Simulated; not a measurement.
## Molecular dynamics, with input and output: BN2H6Cl (part 1 of 4)

System: BN2H6Cl.
Method: RKS PBE-D4/6-31G*.

It belongs to a series of runs on one base structure; here: dynamics from the highest image of the converged band.

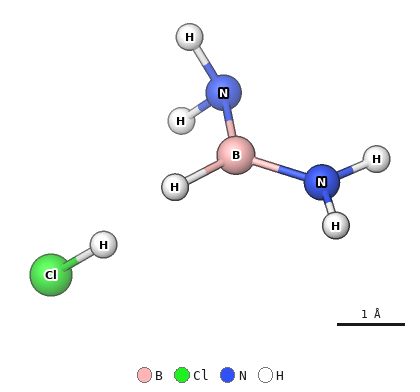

The input geometry (ball-and-stick view, seen at a tilt). Bond lengths as drawn: B–H 1.23 Å, B–N 1.40 to 1.48 Å, Cl–H 1.32 Å and H–N 1.02 to 1.03 Å.

Results in brief:

```csv
quantity,value
outcome,finished
mean temperature over the second half,343 K
trajectory,"200 steps, 100 fs"
ensemble,nve
temperature in the input,100.0 K
time step,0.5 fs
potential energy (last step),−16267.7782 eV
mean-field energy (last step),−16267.6447 eV
largest force (length of the vector) (last step),0.991 eV/Å
hardware,"1 thread of Arm Neoverse V1, 24 GiB of memory available, shared host"
wall time,7.3 min
peak memory,0.11 GiB
```

Notes:

So short a trajectory is not equilibrated.

Input file:
```yaml
crystal:
  periodic: [false, false, false]
  atoms:
    - { symbol: B, position_ang: [0.137706, 0.492613, -0.514965] }
    - { symbol: Cl, position_ang: [-0.903894, 0.139697, 2.830871] }
    - { symbol: "N", position_ang: [1.336563, 0.174936, -1.156527] }
    - { symbol: H, position_ang: [1.362296, -0.524887, -1.898539] }
    - { symbol: H, position_ang: [2.235493, 0.600087, -0.940277] }
    - { symbol: "N", position_ang: [-1.108485, -0.196457, -0.906692] }
    - { symbol: H, position_ang: [-1.528105, -0.641899, -0.078834] }
    - { symbol: H, position_ang: [-1.811336, 0.496265, -1.196513] }
    - { symbol: H, position_ang: [0.223371, 1.357647, 0.359498] }
    - { symbol: H, position_ang: [-0.29601, 0.751899, 1.838278] }
basis:
  gaussian: { orbitals: "6-31G*" }
hamiltonian:
  xc: pbe
  dispersion: d4
md:
  timestep: 0.5
  n_steps: 200
  ensemble: nve
  temperature: 100.0
  initial_velocities: maxwell_boltzmann
  seed: 10764
```

Run as:
```bash
dft run input.yaml --threads 1 --pin off --max-ram 2048MiB --backend cpu --events-out ev --progress --plain --runs-dir out
```

The program's output:
```
Engine: dft, aarch64-unknown-linux-gnu
Functional definition: PBE
  parameter kappa = 0.804
  parameter beta = 0.06672455060314922
  exchange = pbe_x(kappa = kappa, mu = beta*pi^2/3)
  correlation = pbe_c(beta = beta)
1004 factors; their error is unknown
mean field evaluation 1: about -16256.1200 eV, gradient 7.5e1 eV
mean field evaluation 2: about -16208.8645 eV, gradient 1.5e2 eV
mean field evaluation 4: about -16267.3434 eV, gradient 7.8e0 eV
mean field evaluation 8: about -16267.4847 eV, gradient 2.6e-1 eV
mean field evaluation 16: about -16267.4378 eV, gradient 1.8e-4 eV
mean field -16267.43778383 eV, -597.8173120902 hartree, gradient 5.1e-5 eV, S^2 0.000000; 0 other end points of the search recorded, 0 dependent functions left out
the calculation of the forces begins
reference -16267.43781146 eV, -597.8173131057 hartree; 21, 21 occupied and 55, 55 virtual orbitals, 1004 factors
md step     0: t =     0.00 fs  T =   100.0 K  F+E_penalty+E_count = -16267.57804429 eV  E_kin = 0.103408 eV  conserved = -16267.47463629 eV  (26 SCF iters)
these checks for a lower state are left out or cut short: starts, cluster_reference, orbital_swaps, neighbouring_geometries, increment
1004 factors; their error is unknown
mean field -16267.43616254 eV, -597.8172525091 hartree, gradient 1.2e-5 eV, S^2 0.000000; 0 other end points of the search recorded, 0 dependent functions left out
the calculation of the forces begins
reference -16267.43619020 eV, -597.8172535254 hartree; 21, 21 occupied and 55, 55 virtual orbitals, 1004 factors
md step     1: t =     0.50 fs  T =    98.5 K  F+E_penalty+E_count = -16267.57645292 eV  E_kin = 0.101843 eV  conserved = -16267.47460968 eV  (31 SCF iters)
[... from here on the SCF iterations and repeated set-up lines of each step are left out, up to the last step ...]
md step     2: t =     1.00 fs  T =    94.2 K  F+E_penalty+E_count = -16267.57190949 eV  E_kin = 0.097369 eV  conserved = -16267.47454008 eV  (31 SCF iters)
md step     3: t =     1.50 fs  T =    88.0 K  F+E_penalty+E_count = -16267.56549551 eV  E_kin = 0.091042 eV  conserved = -16267.47445348 eV  (31 SCF iters)
md step     4: t =     2.00 fs  T =    81.4 K  F+E_penalty+E_count = -16267.55855268 eV  E_kin = 0.084168 eV  conserved = -16267.47438472 eV  (30 SCF iters)
md step     5: t =     2.50 fs  T =    75.2 K  F+E_penalty+E_count = -16267.55214775 eV  E_kin = 0.077788 eV  conserved = -16267.47436010 eV  (31 SCF iters)
md step     6: t =     3.00 fs  T =    69.9 K  F+E_penalty+E_count = -16267.54667060 eV  E_kin = 0.072287 eV  conserved = -16267.47438314 eV  (31 SCF iters)
md step     7: t =     3.50 fs  T =    65.1 K  F+E_penalty+E_count = -16267.54177922 eV  E_kin = 0.067346 eV  conserved = -16267.47443314 eV  (30 SCF iters)
md step     8: t =     4.00 fs  T =    60.2 K  F+E_penalty+E_count = -16267.53671234 eV  E_kin = 0.062234 eV  conserved = -16267.47447791 eV  (31 SCF iters)
md step     9: t =     4.50 fs  T =    54.4 K  F+E_penalty+E_count = -16267.53078263 eV  E_kin = 0.056292 eV  conserved = -16267.47449095 eV  (31 SCF iters)
md step    10: t =     5.00 fs  T =    47.7 K  F+E_penalty+E_count = -16267.52378699 eV  E_kin = 0.049324 eV  conserved = -16267.47446326 eV  (31 SCF iters)
md step    11: t =     5.50 fs  T =    40.4 K  F+E_penalty+E_count = -16267.51615196 eV  E_kin = 0.041747 eV  conserved = -16267.47440450 eV  (31 SCF iters)
md step    12: t =     6.00 fs  T =    33.3 K  F+E_penalty+E_count = -16267.50879063 eV  E_kin = 0.034455 eV  conserved = -16267.47433600 eV  (30 SCF iters)
md step    13: t =     6.50 fs  T =    27.6 K  F+E_penalty+E_count = -16267.50277265 eV  E_kin = 0.028491 eV  conserved = -16267.47428117 eV  (31 SCF iters)
md step    14: t =     7.00 fs  T =    23.9 K  F+E_penalty+E_count = -16267.49895598 eV  E_kin = 0.024699 eV  conserved = -16267.47425743 eV  (30 SCF iters)
md step    15: t =     7.50 fs  T =    22.7 K  F+E_penalty+E_count = -16267.49770960 eV  E_kin = 0.023438 eV  conserved = -16267.47427159 eV  (30 SCF iters)
md step    16: t =     8.00 fs  T =    23.7 K  F+E_penalty+E_count = -16267.49880816 eV  E_kin = 0.024491 eV  conserved = -16267.47431765 eV  (31 SCF iters)
md step    17: t =     8.50 fs  T =    26.3 K  F+E_penalty+E_count = -16267.50152778 eV  E_kin = 0.027149 eV  conserved = -16267.47437866 eV  (29 SCF iters)
md step    18: t =     9.00 fs  T =    29.5 K  F+E_penalty+E_count = -16267.50491631 eV  E_kin = 0.030485 eV  conserved = -16267.47443134 eV  (30 SCF iters)
md step    19: t =     9.50 fs  T =    32.6 K  F+E_penalty+E_count = -16267.50815985 eV  E_kin = 0.033706 eV  conserved = -16267.47445410 eV  (30 SCF iters)
md step    20: t =    10.00 fs  T =    35.3 K  F+E_penalty+E_count = -16267.51091730 eV  E_kin = 0.036481 eV  conserved = -16267.47443650 eV  (30 SCF iters)
md step    21: t =    10.50 fs  T =    37.8 K  F+E_penalty+E_count = -16267.51347485 eV  E_kin = 0.039088 eV  conserved = -16267.47438656 eV  (30 SCF iters)
md step    22: t =    11.00 fs  T =    40.9 K  F+E_penalty+E_count = -16267.51661350 eV  E_kin = 0.042283 eV  conserved = -16267.47433006 eV  (30 SCF iters)
md step    23: t =    11.50 fs  T =    45.4 K  F+E_penalty+E_count = -16267.52120551 eV  E_kin = 0.046906 eV  conserved = -16267.47429983 eV  (30 SCF iters)
md step    24: t =    12.00 fs  T =    51.6 K  F+E_penalty+E_count = -16267.52771235 eV  E_kin = 0.053395 eV  conserved = -16267.47431777 eV  (31 SCF iters)
md step    25: t =    12.50 fs  T =    59.4 K  F+E_penalty+E_count = -16267.53585125 eV  E_kin = 0.061469 eV  conserved = -16267.47438184 eV  (30 SCF iters)
md step    26: t =    13.00 fs  T =    67.8 K  F+E_penalty+E_count = -16267.54462697 eV  E_kin = 0.070160 eV  conserved = -16267.47446659 eV  (30 SCF iters)
md step    27: t =    13.50 fs  T =    75.6 K  F+E_penalty+E_count = -16267.55272098 eV  E_kin = 0.078184 eV  conserved = -16267.47453706 eV  (30 SCF iters)
md step    28: t =    14.00 fs  T =    81.7 K  F+E_penalty+E_count = -16267.55902795 eV  E_kin = 0.084461 eV  conserved = -16267.47456683 eV  (30 SCF iters)
md step    29: t =    14.50 fs  T =    85.6 K  F+E_penalty+E_count = -16267.56306887 eV  E_kin = 0.088520 eV  conserved = -16267.47454875 eV  (30 SCF iters)
md step    30: t =    15.00 fs  T =    87.6 K  F+E_penalty+E_count = -16267.56511074 eV  E_kin = 0.090616 eV  conserved = -16267.47449475 eV  (30 SCF iters)
md step    31: t =    15.50 fs  T =    88.5 K  F+E_penalty+E_count = -16267.56598608 eV  E_kin = 0.091558 eV  conserved = -16267.47442857 eV  (30 SCF iters)
md step    32: t =    16.00 fs  T =    89.3 K  F+E_penalty+E_count = -16267.56672583 eV  E_kin = 0.092350 eV  conserved = -16267.47437533 eV  (31 SCF iters)
md step    33: t =    16.50 fs  T =    90.7 K  F+E_penalty+E_count = -16267.56816285 eV  E_kin = 0.093809 eV  conserved = -16267.47435350 eV  (31 SCF iters)
md step    34: t =    17.00 fs  T =    93.1 K  F+E_penalty+E_count = -16267.57063874 eV  E_kin = 0.096269 eV  conserved = -16267.47436974 eV  (29 SCF iters)
md step    35: t =    17.50 fs  T =    96.2 K  F+E_penalty+E_count = -16267.57389746 eV  E_kin = 0.099480 eV  conserved = -16267.47441743 eV  (30 SCF iters)
md step    36: t =    18.00 fs  T =    99.3 K  F+E_penalty+E_count = -16267.57719137 eV  E_kin = 0.102713 eV  conserved = -16267.47447836 eV  (31 SCF iters)
md step    37: t =    18.50 fs  T =   101.6 K  F+E_penalty+E_count = -16267.57956984 eV  E_kin = 0.105042 eV  conserved = -16267.47452819 eV  (27 SCF iters)
md step    38: t =    19.00 fs  T =   102.2 K  F+E_penalty+E_count = -16267.58026289 eV  E_kin = 0.105718 eV  conserved = -16267.47454467 eV  (31 SCF iters)
md step    39: t =    19.50 fs  T =   101.1 K  F+E_penalty+E_count = -16267.57902601 eV  E_kin = 0.104509 eV  conserved = -16267.47451737 eV  (31 SCF iters)
md step    40: t =    20.00 fs  T =    98.5 K  F+E_penalty+E_count = -16267.57629624 eV  E_kin = 0.101842 eV  conserved = -16267.47445435 eV  (30 SCF iters)
md step    41: t =    20.50 fs  T =    95.4 K  F+E_penalty+E_count = -16267.57306027 eV  E_kin = 0.098679 eV  conserved = -16267.47438113 eV  (30 SCF iters)
md step    42: t =    21.00 fs  T =    93.0 K  F+E_penalty+E_count = -16267.57045842 eV  E_kin = 0.096129 eV  conserved = -16267.47432922 eV  (30 SCF iters)
md step    43: t =    21.50 fs  T =    91.8 K  F+E_penalty+E_count = -16267.56929984 eV  E_kin = 0.094980 eV  conserved = -16267.47431988 eV  (30 SCF iters)
md step    44: t =    22.00 fs  T =    92.2 K  F+E_penalty+E_count = -16267.56973865 eV  E_kin = 0.095386 eV  conserved = -16267.47435230 eV  (30 SCF iters)
md step    45: t =    22.50 fs  T =    93.7 K  F+E_penalty+E_count = -16267.57128640 eV  E_kin = 0.096882 eV  conserved = -16267.47440455 eV  (31 SCF iters)
md step    46: t =    23.00 fs  T =    95.4 K  F+E_penalty+E_count = -16267.57314470 eV  E_kin = 0.098698 eV  conserved = -16267.47444652 eV  (31 SCF iters)
md step    47: t =    23.50 fs  T =    96.9 K  F+E_penalty+E_count = -16267.57466443 eV  E_kin = 0.100208 eV  conserved = -16267.47445622 eV  (31 SCF iters)
md step    48: t =    24.00 fs  T =    97.9 K  F+E_penalty+E_count = -16267.57569173 eV  E_kin = 0.101263 eV  conserved = -16267.47442832 eV  (31 SCF iters)
md step    49: t =    24.50 fs  T =    98.9 K  F+E_penalty+E_count = -16267.57665764 eV  E_kin = 0.102284 eV  conserved = -16267.47437412 eV  (31 SCF iters)
md step    50: t =    25.00 fs  T =   100.7 K  F+E_penalty+E_count = -16267.57840810 eV  E_kin = 0.104093 eV  conserved = -16267.47431466 eV  (30 SCF iters)
md step    51: t =    25.50 fs  T =   104.1 K  F+E_penalty+E_count = -16267.58187665 eV  E_kin = 0.107605 eV  conserved = -16267.47427199 eV  (29 SCF iters)
md step    52: t =    26.00 fs  T =   109.7 K  F+E_penalty+E_count = -16267.58773671 eV  E_kin = 0.113475 eV  conserved = -16267.47426186 eV  (30 SCF iters)
md step    53: t =    26.50 fs  T =   117.8 K  F+E_penalty+E_count = -16267.59615111 eV  E_kin = 0.121862 eV  conserved = -16267.47428921 eV  (30 SCF iters)
md step    54: t =    27.00 fs  T =   128.0 K  F+E_penalty+E_count = -16267.60669273 eV  E_kin = 0.132346 eV  conserved = -16267.47434667 eV  (30 SCF iters)
md step    55: t =    27.50 fs  T =   139.3 K  F+E_penalty+E_count = -16267.61846135 eV  E_kin = 0.144045 eV  conserved = -16267.47441630 eV  (28 SCF iters)
md step    56: t =    28.00 fs  T =   150.8 K  F+E_penalty+E_count = -16267.63036875 eV  E_kin = 0.155894 eV  conserved = -16267.47447454 eV  (31 SCF iters)
md step    57: t =    28.50 fs  T =   161.5 K  F+E_penalty+E_count = -16267.64151128 eV  E_kin = 0.167012 eV  conserved = -16267.47449963 eV  (31 SCF iters)
md step    58: t =    29.00 fs  T =   171.2 K  F+E_penalty+E_count = -16267.65150350 eV  E_kin = 0.177022 eV  conserved = -16267.47448165 eV  (31 SCF iters)
md step    59: t =    29.50 fs  T =   180.1 K  F+E_penalty+E_count = -16267.66062589 eV  E_kin = 0.186197 eV  conserved = -16267.47442913 eV  (31 SCF iters)
md step    60: t =    30.00 fs  T =   188.9 K  F+E_penalty+E_count = -16267.66968890 eV  E_kin = 0.195321 eV  conserved = -16267.47436775 eV  (30 SCF iters)
md step    61: t =    30.50 fs  T =   198.5 K  F+E_penalty+E_count = -16267.67963679 eV  E_kin = 0.205307 eV  conserved = -16267.47432943 eV  (30 SCF iters)
md step    62: t =    31.00 fs  T =   209.6 K  F+E_penalty+E_count = -16267.69106199 eV  E_kin = 0.216726 eV  conserved = -16267.47433570 eV  (30 SCF iters, 3 dispersion substeps)
md step    63: t =    31.50 fs  T =   221.9 K  F+E_penalty+E_count = -16267.70387942 eV  E_kin = 0.229494 eV  conserved = -16267.47438582 eV  (30 SCF iters, 3 dispersion substeps)
md step    64: t =    32.00 fs  T =   234.9 K  F+E_penalty+E_count = -16267.71733953 eV  E_kin = 0.242882 eV  conserved = -16267.47445740 eV  (30 SCF iters, 3 dispersion substeps)
md step    65: t =    32.50 fs  T =   247.4 K  F+E_penalty+E_count = -16267.73037067 eV  E_kin = 0.255852 eV  conserved = -16267.47451882 eV  (29 SCF iters, 3 dispersion substeps)
md step    66: t =    33.00 fs  T =   258.7 K  F+E_penalty+E_count = -16267.74206382 eV  E_kin = 0.267519 eV  conserved = -16267.47454514 eV  (30 SCF iters, 3 dispersion substeps)
md step    67: t =    33.50 fs  T =   268.4 K  F+E_penalty+E_count = -16267.75205943 eV  E_kin = 0.277531 eV  conserved = -16267.47452805 eV  (30 SCF iters, 3 dispersion substeps)
md step    68: t =    34.00 fs  T =   276.8 K  F+E_penalty+E_count = -16267.76067901 eV  E_kin = 0.286202 eV  conserved = -16267.47447664 eV  (30 SCF iters, 3 dispersion substeps)
md step    69: t =    34.50 fs  T =   284.7 K  F+E_penalty+E_count = -16267.76878320 eV  E_kin = 0.294372 eV  conserved = -16267.47441164 eV  (30 SCF iters, 3 dispersion substeps)
md step    70: t =    35.00 fs  T =   293.1 K  F+E_penalty+E_count = -16267.77744581 eV  E_kin = 0.303089 eV  conserved = -16267.47435650 eV  (30 SCF iters, 3 dispersion substeps)
md step    71: t =    35.50 fs  T =   302.9 K  F+E_penalty+E_count = -16267.78758004 eV  E_kin = 0.313250 eV  conserved = -16267.47432971 eV  (30 SCF iters, 3 dispersion substeps)
md step    72: t =    36.00 fs  T =   314.6 K  F+E_penalty+E_count = -16267.79964213 eV  E_kin = 0.325303 eV  conserved = -16267.47433943 eV  (30 SCF iters, 3 dispersion substeps)
md step    73: t =    36.50 fs  T =   327.9 K  F+E_penalty+E_count = -16267.81350052 eV  E_kin = 0.339119 eV  conserved = -16267.47438114 eV  (30 SCF iters, 3 dispersion substeps)
md step    74: t =    37.00 fs  T =   342.4 K  F+E_penalty+E_count = -16267.82850850 eV  E_kin = 0.354070 eV  conserved = -16267.47443860 eV  (28 SCF iters, 3 dispersion substeps)
md step    75: t =    37.50 fs  T =   357.1 K  F+E_penalty+E_count = -16267.84376237 eV  E_kin = 0.369273 eV  conserved = -16267.47448911 eV  (30 SCF iters, 3 dispersion substeps)
md step    76: t =    38.00 fs  T =   371.3 K  F+E_penalty+E_count = -16267.85846347 eV  E_kin = 0.383952 eV  conserved = -16267.47451144 eV  (30 SCF iters, 3 dispersion substeps)
md step    77: t =    38.50 fs  T =   384.6 K  F+E_penalty+E_count = -16267.87225021 eV  E_kin = 0.397754 eV  conserved = -16267.47449623 eV  (30 SCF iters, 3 dispersion substeps)
md step    78: t =    39.00 fs  T =   397.3 K  F+E_penalty+E_count = -16267.88534395 eV  E_kin = 0.410891 eV  conserved = -16267.47445285 eV  (30 SCF iters, 3 dispersion substeps)
md step    79: t =    39.50 fs  T =   410.0 K  F+E_penalty+E_count = -16267.89840658 eV  E_kin = 0.423999 eV  conserved = -16267.47440780 eV  (30 SCF iters, 3 dispersion substeps)
md step    80: t =    40.00 fs  T =   423.3 K  F+E_penalty+E_count = -16267.91214036 eV  E_kin = 0.437748 eV  conserved = -16267.47439218 eV  (30 SCF iters, 3 dispersion substeps)
md step    81: t =    40.50 fs  T =   437.5 K  F+E_penalty+E_count = -16267.92681872 eV  E_kin = 0.452394 eV  conserved = -16267.47442486 eV  (30 SCF iters, 3 dispersion substeps)
md step    82: t =    41.00 fs  T =   452.1 K  F+E_penalty+E_count = -16267.94200655 eV  E_kin = 0.467506 eV  conserved = -16267.47450057 eV  (30 SCF iters, 3 dispersion substeps)
md step    83: t =    41.50 fs  T =   466.2 K  F+E_penalty+E_count = -16267.95664240 eV  E_kin = 0.482050 eV  conserved = -16267.47459236 eV  (30 SCF iters, 3 dispersion substeps)
md step    84: t =    42.00 fs  T =   478.5 K  F+E_penalty+E_count = -16267.96944785 eV  E_kin = 0.494782 eV  conserved = -16267.47466575 eV  (30 SCF iters, 3 dispersion substeps)
md step    85: t =    42.50 fs  T =   488.1 K  F+E_penalty+E_count = -16267.97944846 eV  E_kin = 0.504752 eV  conserved = -16267.47469612 eV  (30 SCF iters, 3 dispersion substeps)
md step    86: t =    43.00 fs  T =   494.8 K  F+E_penalty+E_count = -16267.98634784 eV  E_kin = 0.511670 eV  conserved = -16267.47467816 eV  (30 SCF iters, 3 dispersion substeps)
md step    87: t =    43.50 fs  T =   499.0 K  F+E_penalty+E_count = -16267.99060402 eV  E_kin = 0.515979 eV  conserved = -16267.47462552 eV  (29 SCF iters, 3 dispersion substeps)
md step    88: t =    44.00 fs  T =   501.6 K  F+E_penalty+E_count = -16267.99320988 eV  E_kin = 0.518647 eV  conserved = -16267.47456306 eV  (29 SCF iters, 3 dispersion substeps)
md step    89: t =    44.50 fs  T =   503.6 K  F+E_penalty+E_count = -16267.99529431 eV  E_kin = 0.520777 eV  conserved = -16267.47451692 eV  (30 SCF iters, 3 dispersion substeps)
md step    90: t =    45.00 fs  T =   506.0 K  F+E_penalty+E_count = -16267.99770108 eV  E_kin = 0.523195 eV  conserved = -16267.47450605 eV  (29 SCF iters, 3 dispersion substeps)
md step    91: t =    45.50 fs  T =   508.8 K  F+E_penalty+E_count = -16268.00068308 eV  E_kin = 0.526147 eV  conserved = -16267.47453645 eV  (29 SCF iters, 3 dispersion substeps)
md step    92: t =    46.00 fs  T =   511.8 K  F+E_penalty+E_count = -16268.00380360 eV  E_kin = 0.529204 eV  conserved = -16267.47459944 eV  (29 SCF iters, 3 dispersion substeps)
md step    93: t =    46.50 fs  T =   513.9 K  F+E_penalty+E_count = -16268.00607421 eV  E_kin = 0.531401 eV  conserved = -16267.47467370 eV  (27 SCF iters, 3 dispersion substeps)
md step    94: t =    47.00 fs  T =   514.0 K  F+E_penalty+E_count = -16268.00629241 eV  E_kin = 0.531560 eV  conserved = -16267.47473218 eV  (29 SCF iters, 3 dispersion substeps)
md step    95: t =    47.50 fs  T =   511.3 K  F+E_penalty+E_count = -16268.00347285 eV  E_kin = 0.528721 eV  conserved = -16267.47475142 eV  (29 SCF iters, 3 dispersion substeps)
md step    96: t =    48.00 fs  T =   505.3 K  F+E_penalty+E_count = -16267.99721832 eV  E_kin = 0.522496 eV  conserved = -16267.47472218 eV  (29 SCF iters, 3 dispersion substeps)
md step    97: t =    48.50 fs  T =   496.3 K  F+E_penalty+E_count = -16267.98786872 eV  E_kin = 0.513213 eV  conserved = -16267.47465558 eV  (29 SCF iters, 3 dispersion substeps)
md step    98: t =    49.00 fs  T =   485.2 K  F+E_penalty+E_count = -16267.97633696 eV  E_kin = 0.501757 eV  conserved = -16267.47457983 eV  (29 SCF iters, 3 dispersion substeps)
md step    99: t =    49.50 fs  T =   473.0 K  F+E_penalty+E_count = -16267.96368654 eV  E_kin = 0.489160 eV  conserved = -16267.47452655 eV  (28 SCF iters, 3 dispersion substeps)
md step   100: t =    50.00 fs  T =   460.5 K  F+E_penalty+E_count = -16267.95065736 eV  E_kin = 0.476143 eV  conserved = -16267.47451432 eV  (29 SCF iters, 3 dispersion substeps)
md step   101: t =    50.50 fs  T =   447.6 K  F+E_penalty+E_count = -16267.93739033 eV  E_kin = 0.462852 eV  conserved = -16267.47453870 eV  (29 SCF iters, 3 dispersion substeps)
md step   102: t =    51.00 fs  T =   434.1 K  F+E_penalty+E_count = -16267.92349411 eV  E_kin = 0.448918 eV  conserved = -16267.47457639 eV  (29 SCF iters, 3 dispersion substeps)
```
